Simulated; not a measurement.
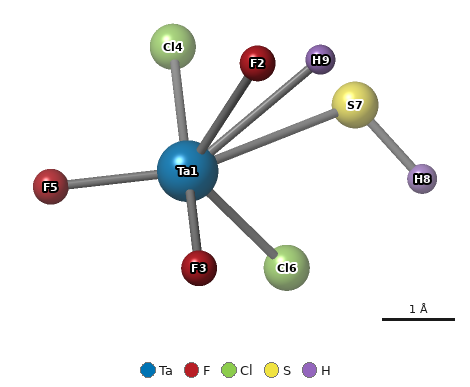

**Figure 1.** The starting structure (ball-and-stick view, seen at a tilt; atoms are numbered from 1 in the order of the input). Sticks mark near contacts.

Geometry relaxation, with input and output: TaH$_{2}$SCl$_{2}$F$_{3}$ (part 1 of 2)

- system: TaH$_{2}$SCl$_{2}$F$_{3}$
- method: RKS B3LYP-D4/def2-SVP

The input holds or restrains some coordinates. It belongs to a series of runs on one base structure; here: pulled along the bonds that form and break, towards end B. Figures and captions count atoms from 1; the log counts them from 0 in places.

## Input file
```yaml
crystal:
  periodic: [false, false, false]
  atoms:
    - { symbol: Ta, position_ang: [0.0, 0.0, 0.0] }
    - { symbol: F, position_ang: [2.28, 0.0, 0.0] }
    - { symbol: F, position_ang: [0.0, 0.0, 1.93] }
    - { symbol: Cl, position_ang: [0.0, 0.0, -2.47] }
    - { symbol: F, position_ang: [-0.965, 1.6714, 0.0] }
    - { symbol: Cl, position_ang: [-1.235, -2.139, 0.0] }
    - { symbol: S, position_ang: [0.8829, -2.3126, -1.3086] }
    - { symbol: H, position_ang: [0.571, -3.436, -0.5336] }
    - { symbol: H, position_ang: [2.1101, -1.1211, -0.6344] }
basis:
  gaussian: { orbitals: def2-SVP }
hamiltonian:
  xc: b3lyp
  dispersion: d4
relax:
  f_tol: 0.15
  max_steps: 25
  restrain:
    - { distance: [0, 6], at: 2.5, k: 30.0 }
    - { distance: [8, 1], at: 0.92, k: 30.0 }
    - { distance: [0, 1], at: 3.13, k: 30.0 }
    - { distance: [8, 6], at: 2.6, k: 30.0 }
output:
  orbitals: {}
```

Machine: 4 threads of Arm Neoverse V1, 24 GiB of memory available, shared host.

Launch command:
```bash
dft run input.yaml --threads 4 --pin off --max-ram 5120MiB --backend cpu --events-out ev --progress --plain --runs-dir out
```

## Output
```
The last accepted step is kept in [file] (removed where the run ends without a failure and the disk answers)
Engine: dft, aarch64-unknown-linux-gnu
Functional definition: B3LYP
  parameter a0 = 0.2
  parameter ax = 0.72
  parameter ac = 0.81
  exchange = (1 - a0 - ax)*slater_x + ax*b88_x + a0*exact_x
  correlation = (1 - ac)*vwn_rpa_c + ac*lyp_c
1393 factors; integrals over basis functions are off by at most 4.7e-4 eV
mean field evaluation 1: about -45592.9392 eV, gradient 6.9e1 eV
mean field evaluation 2: about -45377.3121 eV, gradient 2.9e2 eV
mean field evaluation 4: about -45599.6004 eV, gradient 3.8e1 eV
mean field evaluation 8: about -45603.6006 eV, gradient 2.4e-1 eV
mean field evaluation 16: about -45603.6765 eV, gradient 2.0e-3 eV
mean field -45603.67654069 eV, -1675.9042015880 hartree, gradient 6.6e-5 eV, S^2 0.000000; 0 other end points of the search recorded, 0 dependent functions left out
the calculation of the forces begins
reference -45603.67685440 eV, -1675.9042131169 hartree; 46, 46 occupied and 92, 92 virtual orbitals, 1393 factors
relax step   1: F+E_penalty+E_count = -45604.15745595 eV  Δ(F+E_penalty+E_count) = +0.000e0 eV  max|allowed force component| = 3.855e0 eV/Å  E_restraint = 23.04296152 eV  max|allowed force component, restraints' pulls added| = 2.393e1 eV/Å  Δτ_max = 0.0000 Å  (38 SCF iters, accepted)
  distance Ta 0 - S 6 = 2.8000 Å
  distance H 8 - F 1 = 1.2993 Å
  distance Ta 0 - F 1 = 2.2800 Å
  distance H 8 - S 6 = 1.8385 Å
these checks for a lower state are left out or cut short: starts, cluster_reference, orbital_swaps, neighbouring_geometries, increment
1393 factors; integrals over basis functions are off by at most 6.1e-4 eV
mean field evaluation 32: about -45603.7643 eV, gradient 1.4e-5 eV
mean field -45603.76426472 eV, -1675.9074253869 hartree, gradient 1.4e-5 eV, S^2 0.000000; 0 other end points of the search recorded, 0 dependent functions left out
[... from here on the field's lines of each further geometry are left out, up to the last ...]
relax step   2: F+E_penalty+E_count = -45604.23863778 eV  Δ(F+E_penalty+E_count) = -8.118e-2 eV  max|allowed force component| = 3.774e0 eV/Å  E_restraint = 9.38447636 eV  max|allowed force component, restraints' pulls added| = 1.582e1 eV/Å  Δτ_max = 0.1932 Å  (53 SCF iters, accepted)
relax step   3: F+E_penalty+E_count = -45604.58156428 eV  Δ(F+E_penalty+E_count) = -3.429e-1 eV  max|allowed force component| = 4.324e0 eV/Å  E_restraint = 2.48024255 eV  max|allowed force component, restraints' pulls added| = 7.639e0 eV/Å  Δτ_max = 0.1948 Å  (53 SCF iters, accepted)
relax step   4: F+E_penalty+E_count = -45605.53583097 eV  Δ(F+E_penalty+E_count) = -9.543e-1 eV  max|allowed force component| = 3.477e0 eV/Å  E_restraint = 0.42953718 eV  max|allowed force component, restraints' pulls added| = 3.477e0 eV/Å  Δτ_max = 0.1958 Å  (50 SCF iters, accepted)
relax step   5: F+E_penalty+E_count = -45606.45115503 eV  Δ(F+E_penalty+E_count) = -9.153e-1 eV  max|allowed force component| = 1.897e0 eV/Å  E_restraint = 0.06909738 eV  max|allowed force component, restraints' pulls added| = 1.897e0 eV/Å  Δτ_max = 0.1950 Å  (41 SCF iters, accepted)
relax step   6: F+E_penalty+E_count = -45607.11384565 eV  Δ(F+E_penalty+E_count) = -6.627e-1 eV  max|allowed force component| = 1.011e0 eV/Å  E_restraint = 0.01119591 eV  max|allowed force component, restraints' pulls added| = 1.011e0 eV/Å  Δτ_max = 0.1948 Å  (40 SCF iters, accepted)
relax step   7: F+E_penalty+E_count = -45607.55052111 eV  Δ(F+E_penalty+E_count) = -4.367e-1 eV  max|allowed force component| = 5.717e-1 eV/Å  E_restraint = 0.00633165 eV  max|allowed force component, restraints' pulls added| = 6.207e-1 eV/Å  Δτ_max = 0.1979 Å  (39 SCF iters, accepted)
relax step   8: F+E_penalty+E_count = -45607.81620204 eV  Δ(F+E_penalty+E_count) = -2.657e-1 eV  max|allowed force component| = 6.274e-1 eV/Å  E_restraint = 0.00537382 eV  max|allowed force component, restraints' pulls added| = 5.361e-1 eV/Å  Δτ_max = 0.2000 Å  (39 SCF iters, accepted)
relax step   9: F+E_penalty+E_count = -45607.94299032 eV  Δ(F+E_penalty+E_count) = -1.268e-1 eV  max|allowed force component| = 5.823e-1 eV/Å  E_restraint = 0.00406810 eV  max|allowed force component, restraints' pulls added| = 4.811e-1 eV/Å  Δτ_max = 0.1988 Å  (39 SCF iters, accepted)
relax step  10: F+E_penalty+E_count = -45608.01324435 eV  Δ(F+E_penalty+E_count) = -7.025e-2 eV  max|allowed force component| = 3.553e-1 eV/Å  E_restraint = 0.00586400 eV  max|allowed force component, restraints' pulls added| = 6.280e-1 eV/Å  Δτ_max = 0.1984 Å  (38 SCF iters, accepted)
relax step  11: F+E_penalty+E_count = -45608.08987144 eV  Δ(F+E_penalty+E_count) = -7.663e-2 eV  max|allowed force component| = 8.654e-1 eV/Å  E_restraint = 0.01713246 eV  max|allowed force component, restraints' pulls added| = 1.705e0 eV/Å  Δτ_max = 0.1946 Å  (39 SCF iters, accepted)
relax step  12: F+E_penalty+E_count = -45608.14880435 eV  Δ(F+E_penalty+E_count) = -5.893e-2 eV  max|allowed force component| = 1.436e0 eV/Å  E_restraint = 0.03477265 eV  max|allowed force component, restraints' pulls added| = 2.578e0 eV/Å  Δτ_max = 0.1913 Å  (38 SCF iters, accepted)
relax step  13: F+E_penalty+E_count = -45608.26114600 eV  Δ(F+E_penalty+E_count) = -1.123e-1 eV  max|allowed force component| = 4.369e-1 eV/Å  E_restraint = 0.01104786 eV  max|allowed force component, restraints' pulls added| = 7.979e-1 eV/Å  Δτ_max = 0.1996 Å  (39 SCF iters, accepted)
relax step  14: F+E_penalty+E_count = -45608.30188454 eV  Δ(F+E_penalty+E_count) = -4.074e-2 eV  max|allowed force component| = 5.236e-1 eV/Å  E_restraint = 0.00609034 eV  max|allowed force component, restraints' pulls added| = 2.060e-1 eV/Å  Δτ_max = 0.2000 Å  (38 SCF iters, accepted)
relax step  15: F+E_penalty+E_count = -45608.29435425 eV  Δ(F+E_penalty+E_count) = +7.530e-3 eV  max|allowed force component| = 9.107e-1 eV/Å  E_restraint = 0.00708899 eV  max|allowed force component, restraints' pulls added| = 4.789e-1 eV/Å  Δτ_max = 0.1560 Å  (34 SCF iters, rejected (line search))
the calculation of the forces begins
reference -45607.86901705 eV, -1676.0582722525 hartree; 46, 46 occupied and 92, 92 virtual orbitals, 1393 factors
relax step  16: F+E_penalty+E_count = -45608.31152873 eV  Δ(F+E_penalty+E_count) = -9.644e-3 eV  max|allowed force component| = 4.710e-1 eV/Å  E_restraint = 0.00712475 eV  max|allowed force component, restraints' pulls added| = 1.025e-1 eV/Å  Δτ_max = 0.0779 Å  (34 SCF iters, accepted)
  distance Ta 0 - S 6 = 2.4827 Å
  distance H 8 - F 1 = 0.9289 Å
  distance Ta 0 - F 1 = 3.1208 Å
  distance H 8 - S 6 = 2.5965 Å
1393 factors; integrals over basis functions are off by at most 9.7e-4 eV
mean field evaluation 160: about -45607.8687 eV, gradient 1.3e-3 eV
```

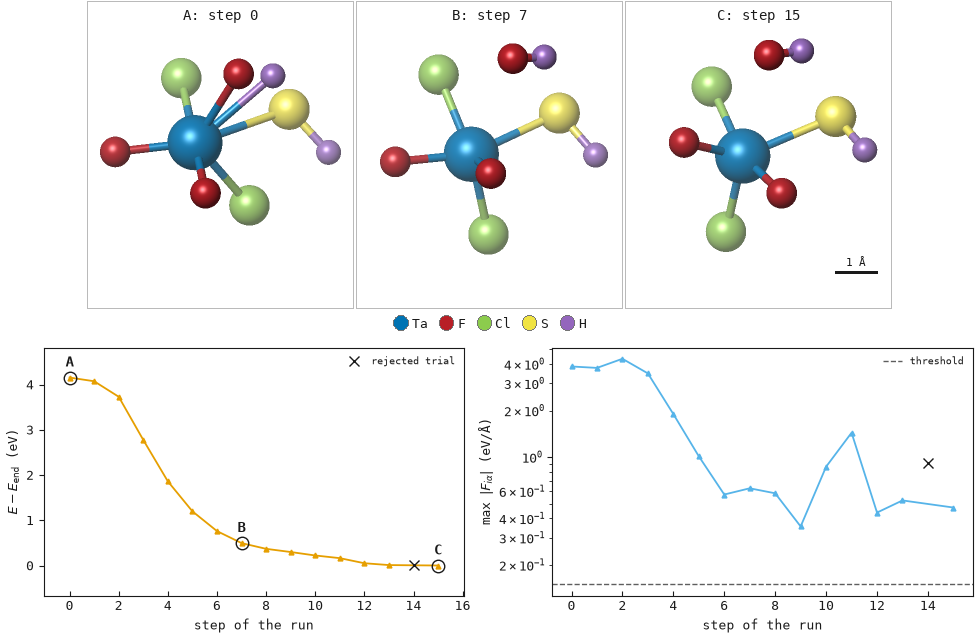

**Figure 2.** Frames of the restrained relaxation (ball-and-stick view, seen at a tilt) above the curves, on which the letters mark them (the first geometry is step 0 here and step 1 in the log).

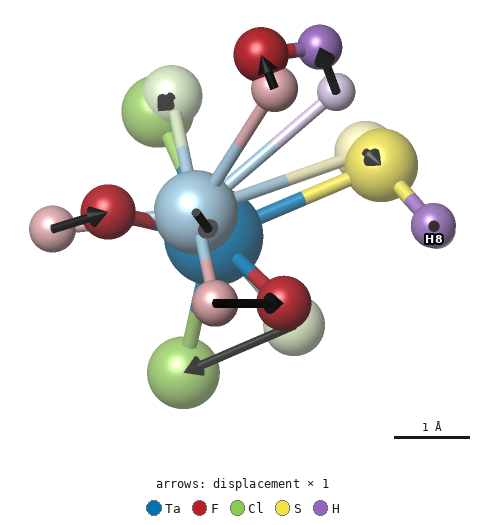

**Figure 3.** Start (faint) and end (solid) with the displacements as black arrows, at true length (ball-and-stick view, seen at a tilt). The two geometries are laid on each other by the best rigid fit. Cl6 moves most after the best rigid fit: 1.69 Å. Largest moves by element: Cl 1.69 Å, F 1.21 Å, H 1.08 Å, Ta 0.79 Å, S 0.36 Å. Among the contacts that change: Ta1–F2 2.280 → 3.121 Å, Ta1–H9 2.472 → 3.202 Å, F2–H9 1.299 → 0.929 Å, Ta1–S7 2.800 → 2.483 Å. New bonds form: F2–H9 (1.30 → 0.93 Å). Bonds break: Ta1–F2 (2.28 → 3.12 Å). Among the angles that change: Cl6–Ta1–S7 56.1° → 110.0°, F3–Ta1–S7 117.9° → 83.6°, Cl4–Ta1–S7 62.1° → 83.3°. Over 15 geometry steps the energy falls by 4.154 eV. Largest force component: 3.9 eV/Å at the start, 0.47 eV/Å at the end. The line search rejected the trial step at point 14 (counted from 0) and went back. (Atoms are counted from 1 in the order of the input.)

```
mean field -45607.86869583 eV, -1676.0582604480 hartree, gradient 1.1e-5 eV, S^2 0.000000; 1 other end points of the search recorded, 0 dependent functions left out
the calculation of the forces begins
reference -45607.86901705 eV, -1676.0582722525 hartree; 46, 46 occupied and 92, 92 virtual orbitals, 1393 factors
Total energy: -45608.31184994 eV, -1676.0745460613 hartree
Atom 0 at    -0.475804    -0.576394    -0.283091 Å, force     0.470964    -0.336299    -0.150278 eV/Å
Atom 1 at     2.512134     0.322819    -0.227111 Å, force    -0.305447     0.154103     0.103812 eV/Å
Atom 2 at     0.009242    -1.195332     1.432168 Å, force    -0.009161     0.006235     0.002659 eV/Å
Atom 3 at    -0.340990     0.104663    -2.503058 Å, force     0.022851     0.006448    -0.020159 eV/Å
Atom 4 at    -0.311336     1.185581     0.319575 Å, force     0.017384    -0.000085     0.009501 eV/Å
Atom 5 at    -2.642202    -1.283922    -0.253718 Å, force     0.026221     0.014435     0.016240 eV/Å
Atom 6 at     1.006736    -2.410191    -1.059707 Å, force    -0.219539     0.446191     0.176816 eV/Å
Atom 7 at     1.176719    -2.980072     0.159056 Å, force     0.007139     0.015794    -0.005773 eV/Å
Atom 8 at     2.709500    -0.504451    -0.600714 Å, force    -0.010412    -0.306823    -0.132818 eV/Å
Dipole moment:    -0.025187    -0.365927    -0.008137 e Å
```

## Trajectory as extended XYZ (Å, eV, eV/Å), 16 frames, from step=1 to step=16
```
9
Properties=species:S:1:pos:R:3:forces:R:3 step=1 energy=-45604.15746
Ta    0.0000    0.0000    0.0000    0.1752  -2.2284  -0.6616
F     2.2800    0.0000    0.0000   -2.7728  -1.0187  -0.6559
F     0.0000    0.0000    1.9300    0.3758  -0.0679  -1.4712
Cl    0.0000    0.0000   -2.4700   -0.3793   1.7652   0.9045
F    -0.9650    1.6714    0.0000    0.8987  -1.4699  -0.3144
Cl   -1.2350   -2.1390    0.0000   -3.1769   2.5571   2.3135
S     0.8829   -2.3126   -1.3086    3.8551   0.3208  -0.2406
H     0.5710   -3.4360   -0.5336    1.2932   0.8317  -0.0613
H     2.1101   -1.1211   -0.6344   -0.2691  -0.6900   0.1870
9
Properties=species:S:1:pos:R:3:forces:R:3 step=2 energy=-45604.23864
Ta   -0.1494   -0.0992   -0.0433    0.2587  -1.5650   0.3085
F     2.4368   -0.0344   -0.0205   -2.3384  -2.4481  -1.4191
F     0.0031   -0.0027    1.9035    0.4485  -0.1951  -1.9187
Cl   -0.0070    0.0232   -2.4624   -0.4069   1.7040   0.6162
F    -0.9567    1.6527   -0.0051    0.5549  -1.3146  -0.4117
Cl   -1.2867   -2.1165    0.0311   -3.4951   1.9704   2.2196
S     0.7879   -2.3333   -1.3365    3.7741  -0.2538  -0.3876
H     0.5845   -3.4337   -0.5285    0.6878   0.4804  -0.0928
H     2.2314   -0.9935   -0.5548    0.5162   1.6218   1.0858
9
Properties=species:S:1:pos:R:3:forces:R:3 step=3 energy=-45604.58156
Ta   -0.2765   -0.2009   -0.0793    0.9968   0.9246   0.7153
F     2.5663   -0.0719   -0.0436   -0.8191   0.9751   0.5036
F     0.0129   -0.0085    1.8652    0.3675  -0.4251  -2.3401
Cl   -0.0147    0.0527   -2.4550   -0.4031   1.5156   0.4884
F    -0.9492    1.6265   -0.0143    0.3869  -1.5680  -0.3803
Cl   -1.3553   -2.0945    0.0689   -4.3240   0.0289   2.1643
S     0.7172   -2.3465   -1.3484    3.4456  -0.2693  -0.4977
H     0.5878   -3.4309   -0.5299    0.2805   0.1574   0.0500
H     2.3555   -0.8634   -0.4801    0.0689  -1.3392  -0.7035
9
Properties=species:S:1:pos:R:3:forces:R:3 step=4 energy=-45605.53583
Ta   -0.3334   -0.2782   -0.1224    1.1433   0.5498   0.4242
F     2.6832   -0.0310   -0.0261   -0.4040   1.3423   0.6884
F     0.0350   -0.0342    1.7735    0.3901  -0.5213  -1.8324
Cl   -0.0324    0.1213   -2.4426   -0.2478   1.1581   0.2270
F    -0.9401    1.5609   -0.0340    0.0956  -1.3279  -0.3442
Cl   -1.5336   -2.1040    0.1492   -3.4773  -0.0963   1.6686
S     0.6932   -2.3342   -1.3355    2.5676   0.3561  -0.1116
H     0.5917   -3.4248   -0.5273    0.0388   0.1617   0.1541
H     2.4802   -0.8131   -0.4513   -0.1062  -1.6225  -0.8742
```

Cost: the B3LYP-D4/def2-SVP relaxation behind this (9 atoms in its input) took 66 s of wall time on 4 threads of Arm Neoverse V1. The machine was shared, so the time is rough. The program was a development build.
